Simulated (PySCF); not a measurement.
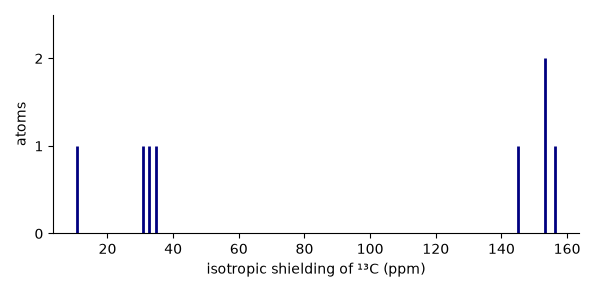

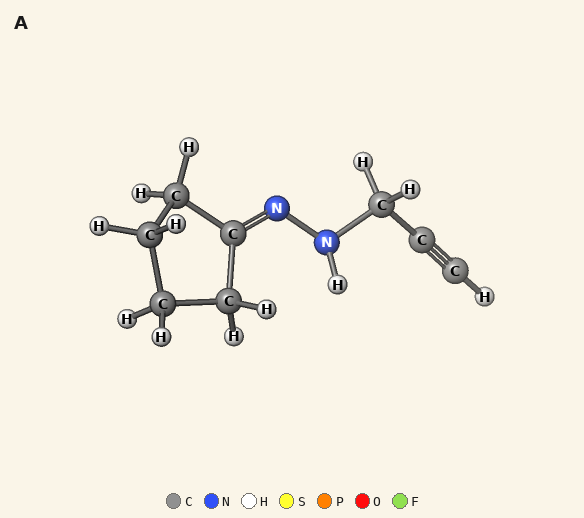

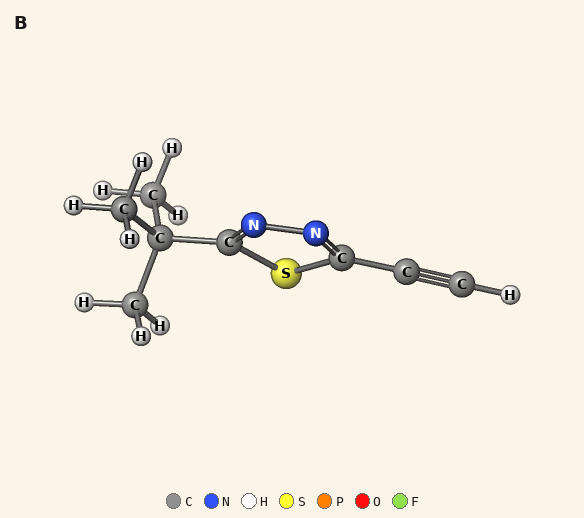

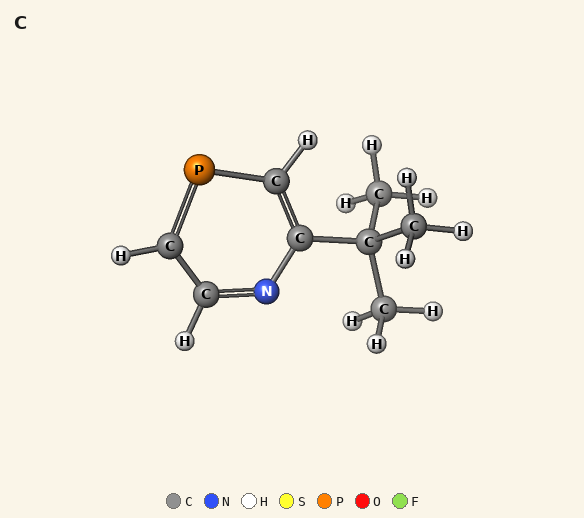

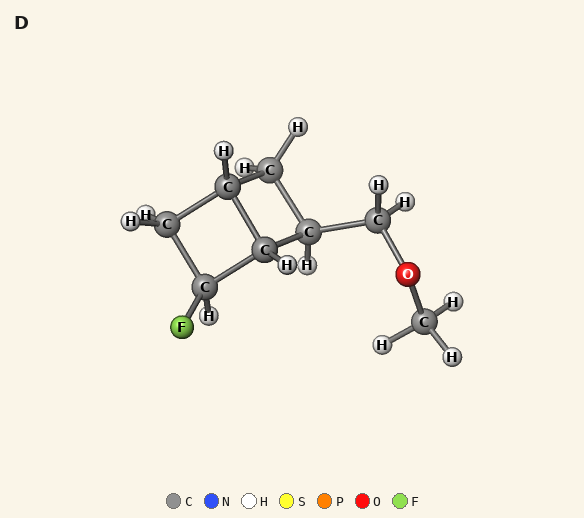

The sticks are computed shieldings of one of the molecules, for one fixed geometry (GFN2-xTB) with near-equal lines merged to their mean. Low shielding means a high chemical shift. Method: GIAO PBE0/pcSseg-1 NMR shielding, non-relativistic, gas phase (PySCF 2.14.0).

### Which molecule gives this pattern?

C, `CC(C)(C)c1cpccn1`. Its 8 C atoms give lines at 10.7, 30.7, 32.5, 34.7, 145.1, 153.4 (2 atoms), 156.2 ppm.

The geometry is semi-empirical. Around P such bond lengths and angles can be off by a tenth of an ångström or more and by several degrees, and values that hang on the shape move with them.

Cost: 4 timed runs behind this (PBE0/pcSseg-1 NMR shielding; inputs of 21 to 23 atoms) took 46 to 78 s of wall time each, on one thread of Arm Neoverse V1. The hosts were shared with other jobs, which can slow a run.
